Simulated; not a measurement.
# SiC (F-43m): Al_Si, q = −1, part 2 of 2

One charge state (−1) of a substitutional impurity in SiC (F-43m), run in a cell of 54 host atoms with 1 Si taken out and 1 Al put in.

Plane-wave PAW DFT, r2SCAN, HSE06 and PBE0; relaxation and single points of a defect supercell at fixed charge in a uniform background.

So far: The starting structure; Geometry, r2SCAN.

In doubt: a hybrid run on one k-point (step 3), which bears on gaps, levels and energies.

## 3. Relaxing the atoms, HSE06

Level of this step: plane-wave PAW DFT, HSE06; relaxation of all atoms of a supercell at fixed charge in a uniform background; PAW set soft_1.

A change of functional changes the forces, most of all where a carrier localises, so the structure is relaxed again under HSE06.

The sampling is now one point at (¼, ¼, ¼).

File qm1.hrelax/input.yaml:

```yaml
crystal:
  checkpoint: "../qm1.relax.run"
  host: checkpoint
total_charge: -1
basis:
  ecutwfc: 420
  xc_grid: 2
hamiltonian:
  xc: hse06
  pseudopotentials: { kind: paw, paw: { folder: soft_1 } }
kpoints:
  mp_grid: { grid: [1, 1, 1], shift: [0.25, 0.25, 0.25] }
scf:
  occupations: { method: fixed }
  max_iter: 60
output:
  forces: true
  charged_corrections:
    epsilon: 7.06
    static_epsilon: 10.43
    defect_position: [0.333333, 0.666667, 0.666667]
relax:
  f_tol: 0.03
  max_steps: 40
  escape_saddle: false
checkpoint:
  write: "../qm1.hrelax.run"
  compress: false
  write_wavefunctions: true
  write_every: 100000
```

Command:

```
$ dft run input.yaml --threads 8 --pin off --max-ram 18841MiB --backend cpu --events-out ev --progress --plain --runs-dir out
```

Numbers of over 12 decimals in the logs are rounded to 6 here.

What it wrote:

```text
[...]
Warning: kpoints.mp_grid.shift: disabling space-group detection — at a shift other than 0 and half a step a hybrid functional's run that is held to the crystal's symmetry can end above its lowest state, and by default nothing tells of it, so the full k-mesh [...]
crystal.checkpoint: the structure is that of <dir>, a `relax` run, at its step 5: its result, under r2scan at a charge of -1 e; 54 atoms read, 0 with a starting moment; this deck's functional is hse06; no density is read with it (checkpoint.read); [...]
exact exchange: scf.exx.singularity resolves to wigner_seitz, which cuts the screened interaction at the faces of the exchange supercell's Wigner-Seitz cell, so that each pair interacts once, at the shortest of its separations (the periodic images that this [...]
[...]
davidson cushion auto → on  (no smearing: the cushion is to keep the highest requested band from converging to the state above it; pin scf.eigensolver.cushion to override)
Crystal: 54 atoms, lattice volume = 558.142 Å³
Basis set: ecut = 420 eV, 10969 PW (Γ), exchange–correlation on 128×128×128 points (8 copies of the dense FFT grid, shifted against one another)
Bands: 162, of which v1, the nominal top of the filled ones, is band 108 counted from 1 (107 counted from 0)
Symmetry: 1 space group operations
k-points: 1
[...]
SCF iter   1: F=—  HF=-23880.026210 eV  |F-HF|=—  |Δ(HF+E_count)|=         —  Δρ=1.41e-1  dr2=1.38e2  ethr=1.00e-1  ⟨swp⟩=7.0  Hψ=652  notcnv=0
[...]
SCF iter  12: F=-23837.167782 eV  HF=-23837.167782 eV  |F-HF|=2.26e-9  |Δ(HF+E_count)|=   6.18e-8  Δρ=3.17e-6  dr2=4.88e-8  ethr=2.20e-10  ⟨swp⟩=3.0  Hψ=408  notcnv=0
SCF 1 converged in 12 iterations: F = -23837.167782 eV  dr2 = 4.88e-8
[...]
Exchange kernel: α = 0.2500, screened, ω = 0.2079 Å⁻¹, Wigner–Seitz truncation, v(0) = 810.4318 eV·Å³, q-mesh 1×1×1, nearest image of the exchange supercell L = 9.24 Å, pair-density grid 36×36×36, without the augmentation charges, whose exchange is taken in [...]
Frozen-core exchange: fock
[...]
SCF iter   7: F=-23854.795389 eV  HF=-23854.795391 eV  |F-HF|=1.66e-6  |Δ(HF+E_count)|=   1.91e-5  Δρ=1.75e-5  dr2=7.59e-6  ethr=2.74e-8  ⟨swp⟩=3.0  Hψ=405  notcnv=0
SCF 2 stopped early in 7 iterations: F = -23854.795389 eV  dr2 = 7.59e-6
  Residual-converged pass: ⟨swp⟩=4.0  Hψ=476  notcnv=0  max |occ|·‖R‖ = 5.6e-6 eV (tolerance 6.7e-6 eV)  dr2=7.49e-6  dr2_onsite=3.30e-8  max |Δocc| = 0.0e0
hybrid outer 1: dexx = +7.017e-2 eV, tail = 3.16e-5 eV
SCF iter   1: F=—  HF=-23854.795043 eV  |F-HF|=—  |Δ(HF+E_count)|=         —  Δρ=1.99e-5  dr2=6.48e-6  ethr=7.31e-8  ⟨swp⟩=4.0  Hψ=383  notcnv=0
[...]
SCF iter   3: F=-23854.795042 eV  HF=-23854.795042 eV  |F-HF|=7.97e-10  |Δ(HF+E_count)|=   6.96e-9  Δρ=2.17e-6  dr2=5.40e-8  ethr=3.01e-11  ⟨swp⟩=4.0  Hψ=534  notcnv=0
SCF 3 converged in 3 iterations: F = -23854.795042 eV  dr2 = 5.40e-8
[...]
hybrid outer 2: dexx = +3.289e-7 eV, tail = 1.10e-7 eV, Δε = 7.43e-4 eV (about 5.89e-5 eV left of the loop's levels), ΔF = 3.50e-3 eV/Å (tail 1.34e-3)
relax step   1: F+E_penalty+E_count = -23854.79504213 eV  Δ(F+E_penalty+E_count) = +0.000e0 eV  max|allowed force component| = 1.806e-1 eV/Å  Δτ_max = 0.0000 Å  (22 SCF iters, accepted)
[...]
relax step   2: F+E_penalty+E_count = -23854.80200343 eV  Δ(F+E_penalty+E_count) = -6.961e-3 eV  max|allowed force component| = 8.093e-2 eV/Å  Δτ_max = 0.0058 Å  (9 SCF iters, dr2 threshold 2.04e-6 eV, accepted)
[...]
relax step   3: F+E_penalty+E_count = -23854.80533812 eV  Δ(F+E_penalty+E_count) = -3.335e-3 eV  max|allowed force component| = 1.362e-2 eV/Å  Δτ_max = 0.0047 Å  (11 SCF iters, accepted)
hybrid SCF converged: 2 outer / 11 inner (+0 warm-up), last move |dexx| = 1.29e-8 eV, tail = 8.77e-9 eV
Stability not checked: this state was not tested for a lower state beside it, because the functional holds exact exchange (a hybrid, or Hartree-Fock), whose exchange loop this test does not read (fock_operator; see scf.lower_state_search)
Free energy (F): -23854.805338 eV
[...]
Internal energy: -23854.805338 eV  (E = F + TS)
E sigma→0 (E₀):  -23854.805338 eV
Fermi energy:    8.863076 eV
[...]
--- Forces (eV/Å), atoms counted from 1 ---
  atom   1  Si     0.00532369     0.00030034     0.00030574
  atom   2  C      0.00208939    -0.00333726    -0.00339997
  [... 2 atoms left out ...]
  atom   5  Si     0.00964273    -0.00890936     0.01216719
  [... 11 atoms left out ...]
  atom  17  Si    -0.00782526    -0.01170854    -0.01163273
  atom  18  C     -0.01014718     0.00838052     0.00847643
  [... 2 atoms left out ...]
  atom  21  Si     0.01216103    -0.00893729     0.00962313
  [... 1 atom left out ...]
  atom  23  Si     0.01363490    -0.01335496     0.01357884
  [... 6 atoms left out ...]
  atom  30  C      0.00842854    -0.01013638     0.00846698
  [... 2 atoms left out ...]
  atom  33  Si    -0.01167006    -0.01168448    -0.00785450
  atom  34  C      0.00845109     0.00845591    -0.01013571
  atom  35  Al    -0.00352396    -0.00360194    -0.00350187
  atom  36  C     -0.00448357    -0.00441329    -0.00441789
  [... 18 atoms left out ...]
  max |Σ_I F_I| component: 8.75e-4 eV/Å
--- Charged-cell corrections in eV (Makov–Payne, q = -1.000 e, ε = 10.430) ---
[...]
E_corr1          = +0.242156  (monopole, q²α_M/2εL)
[...]
--- Band table (eV) ---
[...]
guard bands above this table: 15 of the run's 162 bands. The solve was not asked for them (output.publish_guard_bands: true or output.eigenvalues: true publishes all)
--- Relaxed structure (3 steps of the walk, 3 accepted, 0 SCFs on fresh bases) ---
  F+E_penalty+E_count = -23854.80533812 eV   max|allowed force component| = 1.362e-2 eV/Å
  atoms:
    - { symbol: Si, position: [0.000636, -0.001232, 0.000159] }
    - { symbol: C, position: [0.083928, 0.082726, 0.084117] }
    [... 2 atoms left out ...]
    - { symbol: Si, position: [-0.000483, -0.002722, 0.668537] }
    [... 11 atoms left out ...]
    - { symbol: Si, position: [-0.000421, 0.667172, 0.668564] }
    - { symbol: C, position: [0.072786, 0.753076, 0.754470] }
    [... 2 atoms left out ...]
    - { symbol: Si, position: [0.335009, -0.002722, 0.333046] }
    [... 1 atom left out ...]
    - { symbol: Si, position: [0.335002, -0.002949, 0.668530] }
    [... 6 atoms left out ...]
    - { symbol: C, position: [0.420941, 0.404921, 0.754470] }
    [... 2 atoms left out ...]
    - { symbol: Si, position: [0.335036, 0.667173, 0.333107] }
    - { symbol: C, position: [0.420941, 0.753077, 0.406315] }
    - { symbol: Al, position: [0.333542, 0.665677, 0.667071] }
    - { symbol: C, position: [0.421001, 0.753138, 0.754530] }
    [... 18 atoms left out ...]
```

Elapsed: 78 s, on 8 threads of Arm Neoverse V2, shared host; peak memory 1.2 GiB; 9.4 min of CPU time.

The steps of the relaxation:

| step | energy less that of the first step (eV) | largest force component (eV/Å) |
| --- | --- | --- |
| 1 | 0.0000 | 0.1806 |
| 2 | -0.0070 | 0.0809 |
| 3 | -0.0103 | 0.0136 |

The atoms that moved most (Å):

| atom | dx | dy | dz | length |
| --- | --- | --- | --- | --- |
| C36 | 0.006 | 0.006 | 0.006 | 0.011 |
| C30 | -0.002 | 0.005 | -0.002 | 0.006 |
| C18 | 0.005 | -0.002 | -0.002 | 0.006 |
| C34 | -0.002 | -0.002 | 0.005 | 0.006 |
| Al35 | -0.003 | -0.003 | -0.003 | 0.005 |

The largest force component ends at 0.0136 eV/Å, within the tolerance of 0.03 eV/Å. The energy fell by 0.01 eV.

Neighbours of Al35 at the end:

| atom | distance (Å) |
| --- | --- |
| C30 | 1.968 |
| C18 | 1.968 |
| C34 | 1.968 |
| C36 | 1.980 |
| Si29 | 3.073 |
| Si17 | 3.073 |
| Si33 | 3.073 |
| Si47 | 3.076 |
| Si25 | 3.076 |
| Si51 | 3.076 |
| Si13 | 3.076 |
| Si5 | 3.076 |
| Si21 | 3.076 |
| Si31 | 3.076 |
| Si23 | 3.076 |
| Si53 | 3.076 |

## 4. Single point on the relaxed structure

The relaxed structure is kept and the sampling changed to a 2×2×2 shifted mesh. This run also reports how far each state near the gap is spread.

The sampling is now a 2×2×2 shifted mesh.

File qm1.hyb/input.yaml:

```yaml
crystal:
  checkpoint: "../qm1.hrelax.run"
  host: checkpoint
total_charge: -1
basis:
  ecutwfc: 420
  xc_grid: 2
hamiltonian:
  xc: hse06
  pseudopotentials: { kind: paw, paw: { folder: soft_1 } }
kpoints:
  mp_grid: { grid: [2, 2, 2], shift: [0.5, 0.5, 0.5] }
scf:
  occupations: { method: fermi_dirac, width: 0.01 }
  max_iter: 60
output:
  forces: true
  charged_corrections:
    epsilon: 7.06
    static_epsilon: 10.43
    defect_position: [0.333333, 0.666667, 0.666667]
  eigenvalues: true
  eigenstates: { localisation: true }
  populations: true
checkpoint:
  read: "../qm1.hrelax.run"
  write: "../qm1.hyb.run"
  compress: false
  write_wavefunctions: false
  write_every: 100000
```

What it wrote:

```text
[...]
Warning: the atoms were moved onto the symmetric positions of the space group found under crystal.symmetry.tolerance 1.0e-5 (fractional; [...]
Warning: checkpoint.read: the run can stay near the saved state's solution: 7 site(s) moved relative to the saved geometry (max |Δs| = 1.484e-6 fractional); [...]
[...]
Crystal: 54 atoms, lattice volume = 558.142 Å³
Basis set: ecut = 420 eV, 10969 PW (Γ), exchange–correlation on 128×128×128 points (8 copies of the dense FFT grid, shifted against one another)
Bands: 162, of which v1, the nominal top of the filled ones, is band 108 counted from 1 (107 counted from 0)
Symmetry: 6 space group operations
[...]
k-points: 2 of 8 (time reversal used)
[...]
SCF iter   3: F=—  HF=-23843.612308 eV  |F-HF|=—  |Δ(HF+E_count)|=   2.43e-3  Δρ=8.31e-4  dr2=1.89e-3  ethr=7.24e-7  ⟨swp⟩=5.5  Hψ=1620  notcnv=0  defer=2
[...]
atom  35  Al     0.07293164     0.07293164     0.07293164
  atom  36  C     -0.16595100    -0.16595100    -0.16595100
  [... 18 atoms left out ...]
  max |Σ_I F_I| component: 6.85e-5 eV/Å
--- Charged-cell corrections in eV (Makov–Payne, q = -1.000 e, ε = 7.060 of the electrons, 10.430 with the ions) ---
[...]
E_corr1          = +0.357746  (monopole, q²α_M/2εL)
  F Makov-Payne    = n/a  (the rows are of the electrons' constant alone; dft place-levels tells what screens the charge)
[...]
--- Band table (eV) ---
[...]
--- Löwdin populations: 54 sites ---
  site symbol       q [e]
     0     Si      2.9801
     1      C      4.9629
  [... 2 atoms left out ...]
     4     Si      2.9686
  [... 11 atoms left out ...]
    16     Si      2.9687
    17      C      5.0500
  [... 2 atoms left out ...]
    20     Si      2.9686
  [... 1 atom left out ...]
    22     Si      2.9677
  [... 6 atoms left out ...]
    29      C      5.0500
  [... 2 atoms left out ...]
    32     Si      2.9687
    33      C      5.0500
    34     Al      2.1359
    35      C      5.0496
  [... 18 atoms left out ...]
  spilling = 0.009968 (of n_electrons = 216.000000)
[key lines of the parts left out:]
Free energy (F): -23860.796908 eV
Fermi energy:    10.210540 eV
```

The job ended after 81 s (8 threads; peak memory 4.5 GiB; 9.3 min of CPU time).

Under HSE06 at a 2×2×2 shifted mesh the largest force component on this structure is 0.17 eV/Å, so it isn't at rest in these settings.

From eigenstates.tsv, first k-point; energies on the run's zero. The participation number counts the atoms that a state is spread over, of 54; bands count from 0.

| spin | band | energy (eV) | occupation | participation | largest share on | share |
| --- | --- | --- | --- | --- | --- | --- |
| both | 102 | 8.039 | 2.00 | 33.3 | C28 | 0.06 |
| both | 103 | 8.314 | 2.00 | 13.5 | C36 | 0.22 |
| both | 104 | 8.339 | 2.00 | 28.2 | C30 | 0.10 |
| both | 105 | 8.339 | 2.00 | 28.2 | C18 | 0.09 |
| both | 106 | 8.854 | 2.00 | 22.1 | C30 | 0.13 |
| both | 107 | 8.854 | 2.00 | 22.1 | C18 | 0.12 |
| both | 108 | 12.235 | 0.00 | 49.6 | Si45 | 0.03 |
| both | 109 | 12.235 | 0.00 | 49.6 | Si3 | 0.03 |
| both | 110 | 12.248 | 0.00 | 49.5 | Si37 | 0.03 |
| both | 111 | 13.004 | 0.00 | 50.2 | Si19 | 0.03 |
| both | 112 | 13.004 | 0.00 | 50.2 | Si41 | 0.03 |

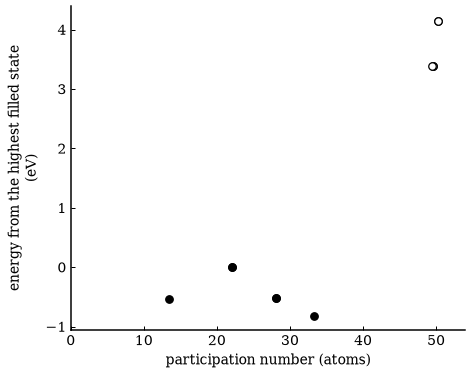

States next to the filling edge at the first k-point: energy against spread. Filled marks are occupied, open marks empty.

Under HSE06 at the first k-point of a 2×2×2 shifted mesh, the highest filled state is spread over 22 of 54 atoms, and the lowest empty one, 3.38 eV above it, is spread over 50 of 54 atoms.

Löwdin populations of the atoms near the centre, and their excess over far atoms of the same element, which can also hold differences between inequivalent host sites (the log counts sites from 0):

| atom | distance from the centre (Å) | electrons | excess |
| --- | --- | --- | --- |
| Al35 | 0.01 | 2.136 | - |
| C34 | 1.96 | 5.050 | 0.084 |
| C18 | 1.97 | 5.050 | 0.084 |
| C30 | 1.98 | 5.050 | 0.084 |
| C36 | 1.98 | 5.050 | 0.084 |
| Si21 | 3.07 | 2.969 | -0.010 |
| Si23 | 3.07 | 2.968 | -0.011 |
| Si5 | 3.07 | 2.969 | -0.010 |

## 5. Single point on the relaxed structure, PBE0

PBE0 on the same structure is run to see how far the result rests on the functional.

qm1.hyb2/input.yaml, as its differences from qm1.hyb/input.yaml of step 4:

```diff
@@ -8,3 +8,3 @@
 hamiltonian:
-  xc: hse06
+  xc: pbe0
   pseudopotentials: { kind: paw, paw: { folder: soft_1 } }
@@ -22,7 +22,5 @@
   eigenvalues: true
-  eigenstates: { localisation: true }
-  populations: true
 checkpoint:
   read: "../qm1.hrelax.run"
-  write: "../qm1.hyb.run"
+  write: "../qm1.hyb2.run"
   compress: false
```

What it wrote:

```text
[...]
Warning: checkpoint.read: hamiltonian.xc differs: saved hse06, current pbe0; the SCF iterates under this deck's functional from the saved state
[...]
Crystal: 54 atoms, lattice volume = 558.142 Å³
Basis set: ecut = 420 eV, 10969 PW (Γ), exchange–correlation on 128×128×128 points (8 copies of the dense FFT grid, shifted against one another)
Bands: 162, of which v1, the nominal top of the filled ones, is band 108 counted from 1 (107 counted from 0)
Symmetry: 6 space group operations
[...]
k-points: 2 of 8 (time reversal used)
[...]
SCF iter   4: F=-23843.619526 eV  HF=-23843.619780 eV  |F-HF|=2.54e-4  |Δ(HF+E_count)|=   8.55e-5  Δρ=1.69e-4  dr2=3.07e-4  ethr=6.57e-7  ⟨swp⟩=4.5  Hψ=740  notcnv=0  defer=2
SCF 1 stopped early in 4 iterations: F = -23843.619526 eV  dr2 = 3.07e-4
[...]
Frozen-core exchange: fock
[...]
E sigma→0 (E₀):  -23867.063792 eV
Fermi energy:    10.196425 eV
[...]
--- Forces (eV/Å), atoms counted from 1 ---
  atom   1  Si     0.07029084     0.06416074     0.06416074
  atom   2  C     -0.06361296    -0.06575749    -0.06575749
  [... 2 atoms left out ...]
  atom   5  Si     0.06646447     0.05271525     0.08265727
  [... 11 atoms left out ...]
  atom  17  Si     0.04297427     0.04267386     0.04267386
  atom  18  C     -0.11999658     0.00653778     0.00653778
  [... 2 atoms left out ...]
  atom  21  Si     0.08265727     0.05271525     0.06646447
  [... 1 atom left out ...]
  atom  23  Si     0.08946751     0.00343612     0.08946751
  [... 6 atoms left out ...]
  atom  30  C      0.00653778    -0.11999658     0.00653778
  [... 2 atoms left out ...]
  atom  33  Si     0.04267386     0.04267386     0.04297427
  atom  34  C      0.00653778     0.00653778    -0.11999658
  atom  35  Al     0.07312388     0.07312388     0.07312388
  atom  36  C     -0.16551588    -0.16551588    -0.16551588
  [... 18 atoms left out ...]
  max |Σ_I F_I| component: 8.17e-6 eV/Å
[...]
E_corr1          = +0.357746  (monopole, q²α_M/2εL)
[...]
--- Band table (eV) ---
[...]
[key lines of the parts left out:]
Free energy (F): -23867.063792 eV
```

It took 77 s on 8 threads; peak memory 4.5 GiB.

Under PBE0 at a 2×2×2 shifted mesh the largest force component on this structure is 0.17 eV/Å, so it isn't at rest in these settings. Filled and empty levels lie 3.45 eV apart.

## 6. Results

| Item | Value |
| --- | --- |
| charge | −1 |
| total moment | none, the run has no spin polarisation |
| energy gained in the first finished relaxation of this state as set up | 1.78 eV, from the randomly displaced start |
| largest displacement from the ideal sites (HSE06) | 0.09 Å, counted against the far atoms |
| neighbours of Al35 (HSE06) | C 1.97, C 1.97, C 1.97, C 1.98, Si 3.07, Si 3.07, Si 3.07, Si 3.08, Si 3.08, Si 3.08, Si 3.08, Si 3.08, Si 3.08, Si 3.08 Å |
| move of Al35 off its site | 0.01 Å |
| highest filled state at the first k-point | spread over 22 of 54 atoms |
| lowest empty state at the first k-point | 3.38 eV above it, spread over 50 of 54 atoms |

What this shows: At charge −1 the cell relaxes by 1.78 eV from its start (a figure that depends in part on that start) in its first finished relaxation; after the last one (HSE06) atoms stand up to 0.09 Å from the ideal sites; at the first k-point the highest filled state is spread over 22 of 54 atoms and the lowest empty one lies 3.38 eV above it. The energy fell by 1.777 eV from the randomly displaced start; against the sites as typed, C36 ends farthest off, by 0.08 Å, once the mean shift is taken out. Under HSE06, from the first step to the last the energy fell by 0.010 eV, and the largest move was 0.011 Å (C36). Under HSE06 at a 2×2×2 shifted mesh the largest force component on this structure is 0.17 eV/Å, so it isn't at rest in these settings. Keep in mind: the structures are those of HSE06; force components of up to 0.17 eV/Å remain in a run at the final settings.

[Logs are printed without paths, hosts, clocks, repeated set-up lines and the standing remarks that a program may print on its own settings, such as how far it seeks lower states.]

[Hosts, paths, dates, database ids (printed as entryN), source tags and the programs' standing remarks are cut or masked in the printed files.]

[A defect's name tells the site on which it was built; relaxed atoms can leave that site.]

[For some hosts the program warned that the k-mesh of the response run may be too coarse for force constants and the static dielectric constant; such warnings are not shown here.]
